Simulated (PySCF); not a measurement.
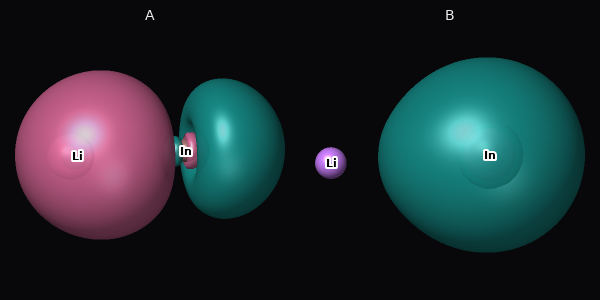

*LiIn. Two frontier orbitals, each drawn at the value that holds 80 % of its norm (teal and pink are the two phases), in no order; of a degenerate pair one member is drawn.*

Core potentials replace the inner electrons of In.

All numbers below come from PBE0/cc-pVDZ(-PP), non-relativistic Hamiltonian with scalar-relativistic core potentials where named, at a bond length of 3.017 Å (PySCF 2.14.0).

### Name the orbitals and rank them from lowest to highest energy.

Orbital B: σ, occupied, −8.86 eV; mainly on In (90 %).
Orbital A: σ, occupied, −3.57 eV; shared between the atoms (Li 40 %, In 60 %).
